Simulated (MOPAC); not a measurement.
## Frequency calculation, with input and output: BHO$_{2}$

The run: frequency calculation of BHO$_{2}$, SMILES O=BO. Method and program: PM7, closed shell, dispersion built in (MOPAC 23.2.5).

The geometry was optimised with PM7.

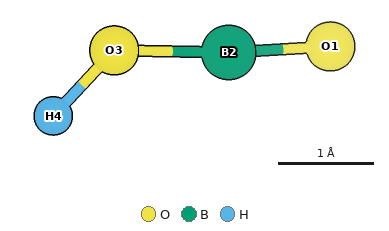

*The input geometry (ball-and-stick view, seen at a tilt; atoms are numbered from 1 in the order of the input).*

Bond lengths as drawn: B–O 1.18 to 1.35 Å and H–O 0.94 Å.

Input file (run.mop)
```
PM7 FORCE THERMO(298,398,100) AUX(PRECISION=9) THREADS=1
BHO2
O=BO
O     -1.559922 +1     0.524947 +1     0.465461 +1
B     -0.460380 +1     0.149090 +1     0.239256 +1
O      0.807501 +1    -0.291961 +1     0.081708 +1
H      1.261561 +1    -0.393366 +1    -0.737435 +1
```

Launched with:
```bash
mopac run.mop
```

Output
```
MOPAC v23.2.5
PM7 CALCULATION RESULTS

 *  PM7        - The PM7 Hamiltonian to be used
 *  FORCE      - FORCE CALCULATION SPECIFIED
 *  THREADS=1  - MULTI-THREADING NOT USED
 *  AUX        - OUTPUT AUXILIARY INFORMATION
 *  THERMO     - THERMODYNAMIC QUANTITIES TO BE CALCULATED
PM7 FORCE THERMO(298,398,100) AUX(PRECISION=9) THREADS=1
 BHO2
 O=BO
   ATOM   CHEMICAL          X               Y               Z
  NUMBER   SYMBOL      (ANGSTROMS)     (ANGSTROMS)     (ANGSTROMS)

     1       O         -1.55992200  *   0.52494700  *   0.46546100  *
     2       B         -0.46038000  *   0.14909000  *   0.23925600  *
     3       O          0.80750100  *  -0.29196100  *   0.08170800  *
     4       H          1.26156100  *  -0.39336600  *  -0.73743500  *

          CARTESIAN COORDINATES

    NO.       ATOM           X           Y           Z

     1         O         -1.5599      0.5249      0.4655
     2         B         -0.4604      0.1491      0.2393
     3         O          0.8075     -0.2920      0.0817
     4         H          1.2616     -0.3934     -0.7374

           Empirical Formula: H O2 B  =     4 atoms

      MOLECULAR POINT GROUP   :   Cs

      RHF CALCULATION, NO. OF DOUBLY OCCUPIED LEVELS = 8

          HEAT OF FORMATION =    -131.811269 KCALS/MOLE

          CARTESIAN COORDINATE DERIVATIVES

   NUMBER  ATOM         X            Y            Z

     1       O      0.000547    -0.001094    -0.000183
     2       B     -0.001818     0.001970     0.000334
     3       O      0.002012    -0.001790    -0.000130
     4       H     -0.000743     0.000914    -0.000021

 DIPOLE           X         Y         Z       TOTAL
 POINT-CHG.     1.457    -1.415    -0.000     2.031
 HYBRID         0.483    -0.134    -0.000     0.502
 SUM            1.940    -1.550    -0.000     2.483

          GRADIENT NORM =   0.00418

          MOLECULAR WEIGHT =   43.82

          ROTATIONAL CONSTANTS IN CM(-1)

          A =   33.00305828   B =    0.30716708   C =    0.30433457

           PRINCIPAL MOMENTS OF INERTIA IN UNITS OF 10**(-40)*GRAM-CM**2

          A =        0.8482   B =       91.1320   C =       91.9802

          ORIENTATION OF MOLECULE IN FORCE CALCULATION

    NO.       ATOM         X         Y         Z

     1          O      -1.2887   -0.0231    0.0000
     2          B      -0.1049   -0.0231    0.0000
     3          O       1.2429    0.0790    0.0000
     4          H       1.8533   -0.6385   -0.0000

    FIRST DERIVATIVES WILL BE USED IN THE CALCULATION OF SECOND DERIVATIVES

          ESTIMATED TIME TO COMPLETE CALCULATION =        0.09 SECONDS

    FOR POINT-GROUP Cs   THERE ARE   2 UNIQUE SYMMETRY FUNCTIONS.

 STEP:   1 TIME =     0.00 SECS, INTEGRAL =      0.00 TIME LEFT: 172799.99
 STEP:   2 TIME =     0.00 SECS, INTEGRAL =      0.00 TIME LEFT: 172799.99
 STEP:   3 TIME =     0.00 SECS, INTEGRAL =      0.00 TIME LEFT: 172799.99
 STEP:   4 TIME =     0.00 SECS, INTEGRAL =      0.00 TIME LEFT: 172799.99
 STEP:   5 TIME =     0.00 SECS, INTEGRAL =      0.00 TIME LEFT: 172799.99
 STEP:   6 TIME =     0.00 SECS, INTEGRAL =      0.00 TIME LEFT: 172799.99
 STEP:   7 TIME =     0.00 SECS, INTEGRAL =      0.00 TIME LEFT: 172799.99
 STEP:   8 TIME =     0.00 SECS, INTEGRAL =      0.00 TIME LEFT: 172799.99
 STEP:   9 TIME =     0.00 SECS, INTEGRAL =      0.00 TIME LEFT: 172799.99
 STEP:  10 TIME =     0.00 SECS, INTEGRAL =      0.00 TIME LEFT: 172799.99
 STEP:  11 TIME =     0.00 SECS, INTEGRAL =      0.00 TIME LEFT: 172799.99
 STEP:  12 TIME =     0.00 SECS, INTEGRAL =      0.00 TIME LEFT: 172799.99

(To convert to Hartree/Bohr^2, multiply by (10^(-21) x N x a0^2)/(4.184 x 627.51) =  0.0642)

           FORCE MATRIX IN MILLIDYNES/ANGSTROM

                  O  1       B  2       O  3       H  4
 ------------------------------------------------------
     O    1  10.510218
     B    2   9.816825  15.251062
     O    3   0.783804   4.682701   7.751434
     H    4   0.106641   0.870113   3.663227   4.185687

          HEAT OF FORMATION =    -131.811269 KCALS/MOLE

          ZERO POINT ENERGY       9.771 KCAL/MOL

           NORMAL COORDINATE ANALYSIS (Total motion = 1 Angstrom)

   Root No.       1         2         3         4         5         6

                 1 A'      1 A"      2 A'      3 A'      4 A'      5 A'

                 364.7     396.4     601.8     939.8    1812.0    2720.2

           1   -0.0155   -0.0000    0.0365   -0.1953   -0.2320    0.0035
           2   -0.1102    0.0000   -0.0264   -0.0023   -0.0001   -0.0003
           3   -0.0000   -0.1594   -0.0000    0.0000    0.0000   -0.0000
           4   -0.0154    0.0000    0.0285   -0.0603    0.4920   -0.0100
           5    0.2678   -0.0000    0.1250    0.0142   -0.0002    0.0078
           6    0.0000    0.4306    0.0000    0.0000   -0.0000    0.0000
           7    0.0481   -0.0000   -0.0850    0.2070   -0.0927   -0.0399
           8   -0.0436    0.0000   -0.0912   -0.0242    0.0088    0.0347
           9   -0.0000   -0.1128   -0.0000   -0.0000    0.0000    0.0000
          10   -0.3514   -0.0000    0.4650    0.4624   -0.1222    0.6848
          11   -0.4303    0.0000    0.5261    0.2677   -0.1360   -0.6305
          12   -0.0000   -0.2972    0.0000    0.0000   -0.0000   -0.0000

           MASS-WEIGHTED COORDINATE ANALYSIS (NORMAL COORDINATES)

   Root No.       1         2         3         4         5         6

                 1 A'      1 A"      2 A'      3 A'      4 A'      5 A'

                 364.7     396.4     601.8     939.8    1812.0    2720.2

           1   -0.0533   -0.0000    0.1492   -0.6112   -0.4857    0.0148
           2   -0.3787    0.0000   -0.1081   -0.0073   -0.0003   -0.0012
           3   -0.0000   -0.3878   -0.0000    0.0000    0.0000   -0.0000
           4   -0.0436    0.0000    0.0959   -0.1551    0.8467   -0.0342
           5    0.7566   -0.0001    0.4203    0.0366   -0.0003    0.0269
           6    0.0000    0.8610    0.0000    0.0000   -0.0000    0.0000
           7    0.1652   -0.0000   -0.3479    0.6475   -0.1942   -0.1666
           8   -0.1500    0.0000   -0.3731   -0.0756    0.0185    0.1448
           9   -0.0000   -0.2744   -0.0000   -0.0000    0.0000    0.0000
          10   -0.3031   -0.0000    0.4775    0.3631   -0.0642    0.7168
          11   -0.3712    0.0000    0.5403    0.2102   -0.0715   -0.6599
          12   -0.0000   -0.1814    0.0000    0.0000   -0.0000   -0.0000

          DESCRIPTION OF VIBRATIONS

 VIBRATION          1    1A'         ATOM PAIR     ENERGY CONTRIBUTION    RADIAL
 FREQUENCY           364.69         B 2 -- O 3         +41.6% ( 99.0%)      2.3%
 TRANSITION DIPOLE   0.9363         O 1 -- B 2         +38.6% ( 95.3%)      0.0%
 TRAVEL (Ang.)       0.2150         O 3 -- H 4         +19.8% ( 68.3%)      6.8%
 REDUCED MASS        4.0004
 EFFECTIVE MASS     12.9933
 FORCE CONSTANT      0.3135

 VIBRATION          2    1A"         ATOM PAIR     ENERGY CONTRIBUTION    RADIAL
 FREQUENCY           396.39         O 1 -- B 2         +53.9% ( 89.2%)      0.0%
 TRANSITION DIPOLE   1.5298         B 2 -- O 3         +45.3% ( 81.7%)      0.0%
 TRAVEL (Ang.)       0.1631         O 3 -- H 4          +0.8% ( 10.9%)      0.0%
 REDUCED MASS        6.3954
 EFFECTIVE MASS     11.3831
 FORCE CONSTANT      0.5921

 VIBRATION          3    2A'         ATOM PAIR     ENERGY CONTRIBUTION    RADIAL
 FREQUENCY           601.83         O 3 -- H 4         +51.8% ( 82.2%)      1.7%
 TRANSITION DIPOLE   1.4500         B 2 -- O 3         +39.4% ( 71.7%)     30.5%
 TRAVEL (Ang.)       0.2532         O 1 -- B 2          +8.8% ( 33.9%)      1.0%
 REDUCED MASS        1.7475
 EFFECTIVE MASS      7.6110
 FORCE CONSTANT      0.3729

 VIBRATION          4    3A'         ATOM PAIR     ENERGY CONTRIBUTION    RADIAL
 FREQUENCY           939.83         B 2 -- O 3         +44.1% ( 75.9%)     95.5%
 TRANSITION DIPOLE   0.5690         O 3 -- H 4         +35.7% ( 68.3%)     99.4%
 TRAVEL (Ang.)       0.1179         O 1 -- B 2         +20.2% ( 51.5%)     99.1%
 REDUCED MASS        5.1611
 EFFECTIVE MASS     13.5808
 FORCE CONSTANT      2.6859

 VIBRATION          5    4A'         ATOM PAIR     ENERGY CONTRIBUTION    RADIAL
 FREQUENCY          1812.01         O 1 -- B 2         +60.4% ( 95.8%)    100.0%
 TRANSITION DIPOLE   6.1468         B 2 -- O 3         +38.8% ( 76.8%)     99.1%
 TRAVEL (Ang.)       0.0758         O 3 -- H 4          +0.8% ( 11.2%)     93.4%
 REDUCED MASS        6.4685
 EFFECTIVE MASS     11.9995
 FORCE CONSTANT     12.5134

 VIBRATION          6    5A'         ATOM PAIR     ENERGY CONTRIBUTION    RADIAL
 FREQUENCY          2720.18         O 3 -- H 4         +99.5% ( 99.8%)     98.4%
 TRANSITION DIPOLE   1.6475         B 2 -- O 3          +0.4% (  6.4%)     48.2%
 TRAVEL (Ang.)       0.1619
 REDUCED MASS        0.9461
 EFFECTIVE MASS      1.3503
 FORCE CONSTANT      4.1244

      SYMMETRY NUMBER FOR POINT-GROUP Cs  =  1

          SYSTEM IS A GROUND STATE

 O=BO
 BHO2

          MOLECULE IS NOT LINEAR

          THERE ARE  6 GENUINE VIBRATIONS IN THIS SYSTEM
          THIS THERMODYNAMICS CALCULATION IS LIMITED TO
          MOLECULES WHICH HAVE NO INTERNAL ROTATIONS

                    CALCULATED THERMODYNAMIC PROPERTIES
                                          *
   TEMP. (K)   PARTITION FUNCTION   H.O.F.    ENTHALPY  HEAT CAPACITY ENTROPY
                                   KCAL/MOL   CAL/MOLE    CAL/K/MOL  CAL/K/MOL

 298.00  VIB.     0.1515D+01                   542.0731     4.5214     2.6446
         ROT.     0.3008D+04                   888.2803     2.9808    18.8963
         INT.     0.4557D+04                  1430.3534     7.5022    21.5409
         TRA.     0.2804D+27                  1480.4672     4.9680    37.2561
         TOT.                     -131.811    2910.8206    12.4702    58.7970

 298.00  VIB.     0.1515D+01                   542.0731     4.5214     2.6446
         ROT.     0.3008D+04                   888.2803     2.9808    18.8963
         INT.     0.4557D+04                  1430.3534     7.5022    21.5409
         TRA.     0.2804D+27                  1480.4672     4.9680    37.2561
         TOT.                     -131.811    2910.8206    12.4702    58.7970

 398.00  VIB.     0.2096D+01                  1057.3194     5.7153     4.1272
         ROT.     0.4643D+04                  1186.3609     2.9808    19.7589
         INT.     0.9731D+04                  2243.6804     8.6961    23.8860
         TRA.     0.4328D+27                  1977.2682     4.9680    38.6937
         TOT.                     -130.501    4220.9486    13.6641    62.5797

   *: NOTE: HEATS OF FORMATION ARE RELATIVE TO THE
            ELEMENTS IN THEIR STANDARD STATE AT 298K
              (=  Standard Enthalpy of Formation).

            Hvib:  Zero-point energy is not included.
                   frequencies of less than zero cm-1 are not included.
            Hrot = (3/2)RT
            Htra = (3/2)RT + pV = (5/2)RT

            Heat capacity is Cp, not Cv

           FORCE CONSTANT IN CARTESIAN COORDINATES (Millidynes/A)

    ATOM   CHEMICAL       X               Y               Z
   NUMBER   SYMBOL  FORCE CONSTANT  FORCE CONSTANT  FORCE CONSTANT

      1       O       10.505197        0.219978        0.222638
      2       B       15.204259        0.933943        0.742155
      3       O        7.041276        2.023309        0.114597
      4       H        2.390862        2.020201        0.004665

 *                    *
 * JOB ENDED NORMALLY *
 *                    *

 TOTAL JOB TIME:             0.06 SECONDS

 == MOPAC DONE ==
```

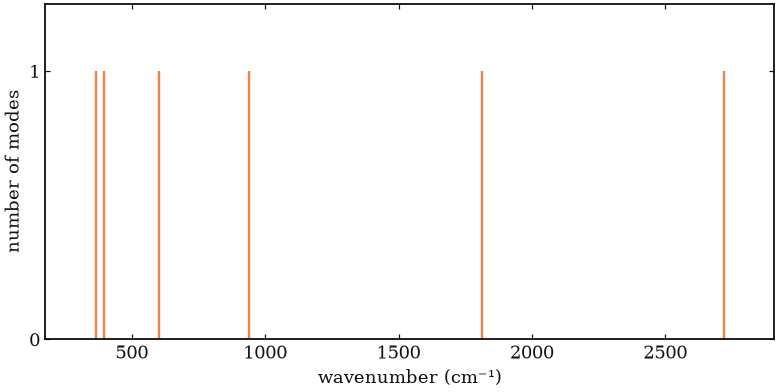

*Harmonic vibrational wavenumbers from the force constants; neighbouring modes closer than 11 cm⁻¹ are counted in one stick.*

6 modes from 365 to 2720 cm⁻¹, none imaginary.

Summary

- outcome: converged
- heat of formation: −131.81 kcal/mol
- basis functions: 13
- zero-point energy: 0.015571 hartree
- wavenumbers, lowest and highest: 365 and 2720 cm⁻¹
- hardware: 1 thread of Arm Neoverse N1, 16 GiB of memory available, shared host
- peak memory: 0.08 GiB

MOPAC's energies along a path are heats of formation.
